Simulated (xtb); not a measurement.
Run report: Ga2H6O2, energy and gradient calculation

The run: energy and gradient calculation of Ga2H6O2, multiplicity 3. Method and program: GFN0-xTB (xtb 6.7.1).

The geometry is that of the parent species in another charge or spin state. The geometry comes from this level: GFN2-xTB.

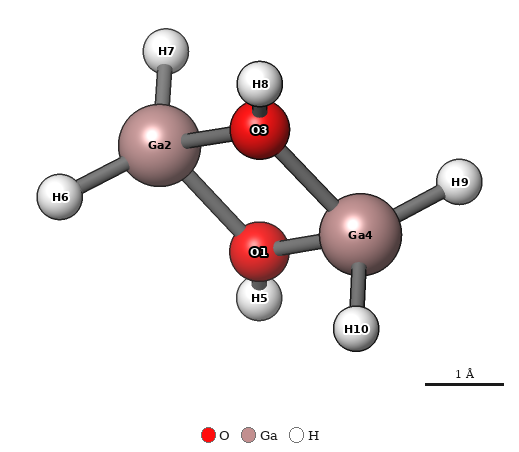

**Figure 1.** The input geometry (ball-and-stick view, seen at an oblique angle; atoms are numbered from 1 in the order of the input). Sticks mark near contacts.

The input (coord)
```
$coord angs
    -0.1134300     1.0316200    -0.7414400  O
    -1.1568500     0.4538200     0.8083500  Ga
     0.1045900    -1.0378500     0.7327300  O
     1.1601800    -0.4510300    -0.8043700  Ga
    -0.1980200     1.8083900    -1.2986700  H
    -2.5517200    -0.0133000     0.3621500  H
    -0.8389500     1.3500000     2.0166900  H
     0.1820500    -1.8216500     1.2812500  H
     2.5448500     0.0282700    -0.3386700  H
     0.8673100    -1.3482700    -2.0180100  H
$end
```

Run as:
```bash
xtb coord --grad --gfn 0 --chrg 0 --uhf 2 --parallel 1 | tee coord.out
```

Log
```
* xtb version 6.7.1
   ID    Z sym.   atoms
    1    8 O      1, 3
    2   31 Ga     2, 4
    3    1 H      5-10

           -------------------------------------------------
          |                Calculation Setup                |
           -------------------------------------------------

          program call               : xtb coord --grad --gfn 0 --chrg 0 --uhf 2 --parallel 1
          coordinate file            : coord
          omp threads                :                     1

molecular fragmentation (1/2 indicates fragments):
1111112112
# atoms in fragment 1/2:     8     2
 fragment masses (1/2) :      175.48        2.02
CMA distance (Bohr)    :   0.026
constraining FC (au)   :  0.0500

           -------------------------------------------------
          |                 G F N 0 - x T B                 |
           -------------------------------------------------

      * Hamiltonian:
        H0-scaling (s, p, d)           2.000000    2.486800    2.270000
        zeta-weighting                 1.000000
      * Dispersion:
        s8                             2.850000
        a1                             0.800000
        a2                             4.600000
        s9                             0.000000
      * Repulsion:
        kExp                           1.500000
        rExp                           1.000000
      * Coulomb:
        alpha                          0.000000
        third order                    atomic
        anisotropic                    false
      * Polar bond correction:
        rad-shift                      0.053700
        strength                      -0.012900
        en-exp                         3.484700
        en-scale                       0.509700

          ...................................................
          :                      SETUP                      :
          :.................................................:
          :  # basis functions                  40          :
          :  # atomic orbitals                  38          :
          :  # shells                           22          :
          :  # electrons                        24          :
          :  electronic temp.          300.0000000     K    :
          :  accuracy                    1.0000000          :
          :  -> integral cutoff          0.2500000E+02      :
          :  -> integral neglect         0.1000000E-07      :
          ...................................................
  Checking positiv definite overlap ...  done.

         #    Occupation            Energy/Eh            Energy/eV
      -------------------------------------------------------------
         1        2.0000           -0.6826626             -18.5762
       ...           ...                  ...                  ...
         7        2.0000           -0.4908735             -13.3573
         8        2.0000           -0.4835028             -13.1568
         9        2.0000           -0.4445328             -12.0964
        10        2.0000           -0.4434750             -12.0676
        11        1.5505           -0.4326475             -11.7729
        12        1.4495           -0.4322622             -11.7625
        13        0.9987           -0.2165719              -5.8932 (HOMO)
        14        0.0013           -0.2040088              -5.5514 (LUMO)
        15                         -0.1673235              -4.5531
        16                         -0.1299731              -3.5367
        17                         -0.1239138              -3.3719
        18                         -0.1112953              -3.0285
       ...                                ...                  ...
        38                          4.0530711             110.2897
      -------------------------------------------------------------
                  HL-Gap            0.0125631 Eh            0.3419 eV
             Fermi-level            0.0000000 Eh            0.0000 eV

 EHT (total)                   0 d,  0 h,  0 min,  0.004 sec
 EHT setup                      ...        0 min,  0.000 sec (  3.659%)
 Coordination number            ...        0 min,  0.000 sec (  0.782%)
 EEQ model density              ...        0 min,  0.000 sec (  1.011%)
 D4 Dispersion                  ...        0 min,  0.000 sec (  3.297%)
 Integral evaluation            ...        0 min,  0.001 sec ( 26.460%)
 Cholesky factorization         ...        0 min,  0.000 sec (  1.419%)
 Zeroth order Hamiltonian       ...        0 min,  0.000 sec ( 11.954%)
 Gradient calculation           ...        0 min,  0.002 sec ( 45.079%)

         :::::::::::::::::::::::::::::::::::::::::::::::::::::
         ::                     SUMMARY                     ::
         :::::::::::::::::::::::::::::::::::::::::::::::::::::
         :: total energy             -12.156324645194 Eh    ::
         :: gradient norm              0.033355297885 Eh/a0 ::
         :: HOMO-LUMO gap              0.341859778811 eV    ::
         ::.................................................::
         :: H0 energy                -12.128593065335 Eh    ::
         :: repulsion energy           0.054635238817 Eh    ::
         :: electrostat energy        -0.079862417490 Eh    ::
         :: -> Gsolv                   0.000000000000 Eh    ::
         ::    -> Gsasa                0.000000000000 Eh    ::
         ::    -> Gshift               0.000000000000 Eh    ::
         :: dispersion energy         -0.002504401187 Eh    ::
         :: short-range corr.          0.000000000000 Eh    ::
         :: add. restraining           0.000000000000 Eh    ::
         :: total charge               0.000000000000 e     ::
         :::::::::::::::::::::::::::::::::::::::::::::::::::::

           -------------------------------------------------
          |                Property Printout                |
           -------------------------------------------------

    * Orbital Energies and Occupations

         #    Occupation            Energy/Eh            Energy/eV
      -------------------------------------------------------------
         1        2.0000           -0.6826626             -18.5762
         2        2.0000           -0.6820510             -18.5596
         3        2.0000           -0.5466717             -14.8757
         4        2.0000           -0.5272411             -14.3470
         5        2.0000           -0.5099691             -13.8770
         6        2.0000           -0.4956839             -13.4882
         7        2.0000           -0.4908735             -13.3573
         8        2.0000           -0.4835028             -13.1568
         9        2.0000           -0.4445328             -12.0964
        10        2.0000           -0.4434750             -12.0676
        11        1.5505           -0.4326475             -11.7729
        12        1.4495           -0.4322622             -11.7625
        13        0.9987           -0.2165719              -5.8932 (HOMO)
        14        0.0013           -0.2040088              -5.5514 (LUMO)
        15                         -0.1673235              -4.5531
        16                         -0.1299731              -3.5367
        17                         -0.1239138              -3.3719
        18                         -0.1112953              -3.0285
        19                         -0.1089361              -2.9643
        20                         -0.1076130              -2.9283
        21                         -0.0540527              -1.4708
        22                         -0.0534108              -1.4534
        23                         -0.0107853              -0.2935
        24                         -0.0058984              -0.1605
       ...                                ...                  ...
        38                          4.0530711             110.2897
      -------------------------------------------------------------
                  HL-Gap            0.0125631 Eh            0.3419 eV
             Fermi-level            0.0000000 Eh            0.0000 eV

     #   Z          covCN         q      C6AA      α(0)
     1   8          2.260    -0.498    22.597     6.434
     2  31          3.794     0.500   240.595    33.967
     3   8          2.261    -0.498    22.595     6.434
     4  31          3.794     0.500   240.596    33.967
     5   1          0.805     0.154     1.391     1.852
     6   1          0.909    -0.078     4.859     3.448
     7   1          0.909    -0.078     4.859     3.448
     8   1          0.805     0.154     1.392     1.853
     9   1          0.909    -0.078     4.860     3.449
    10   1          0.909    -0.078     4.860     3.448

 Mol. C6AA /au·bohr⁶  :       2593.309971
 Mol. C8AA /au·bohr⁸  :     165070.996297
 Mol. α(0) /au        :         98.302442

Wiberg/Mayer (AO) data.
largest (>0.10) Wiberg bond orders for each atom

 ---------------------------------------------------------------------------
     #   Z sym  total        # sym  WBO       # sym  WBO       # sym  WBO
 ---------------------------------------------------------------------------
     1   8      1.865 --     5      0.925     4      0.413     2      0.413
     2  31      2.724 --     6      0.814     7      0.814     3      0.413
                             1      0.413
     3   8      1.865 --     8      0.925     2      0.413     4      0.413
     4  31      2.724 --    10      0.814     9      0.814     3      0.413
                             1      0.413
     5   1      1.226 --     1      0.925
     6   1      0.871 --     2      0.814
     7   1      0.871 --     2      0.814
     8   1      1.226 --     3      0.925
     9   1      0.871 --     4      0.814
    10   1      0.871 --     4      0.814
 ---------------------------------------------------------------------------

Topologies differ in total number of bonds
Writing topology from bond orders to xtbtopo.mol

 dipole moment from electron density (au)
     X       Y       Z
  -0.0078  -0.0061  -0.0052  total (Debye):    0.028

           -------------------------------------------------
          | TOTAL ENERGY              -12.156324645194 Eh   |
          | GRADIENT NORM               0.033355297885 Eh/α |
          | HOMO-LUMO GAP               0.341859778811 eV   |
           -------------------------------------------------

------------------------------------------------------------------------
------------------------------------------------------------------------
 total:
 *  cpu-time:     0 d,  0 h,  0 min,  0.015 sec
 * ratio c/w:     0.976 speedup
 SCF:
 *  cpu-time:     0 d,  0 h,  0 min,  0.004 sec
 * ratio c/w:     0.971 speedup
```

Summary

```csv
quantity,value
outcome,converged
electrons treated,24
total energy,−12.156325 hartree
dispersion energy,−0.002504 hartree
basis functions,40
largest force,0.736 eV/Å
dipole moment,0.03 D
hardware,"1 thread of Arm Neoverse N1, 90 GiB of memory available, shared host"
peak memory,0.07 GiB
```
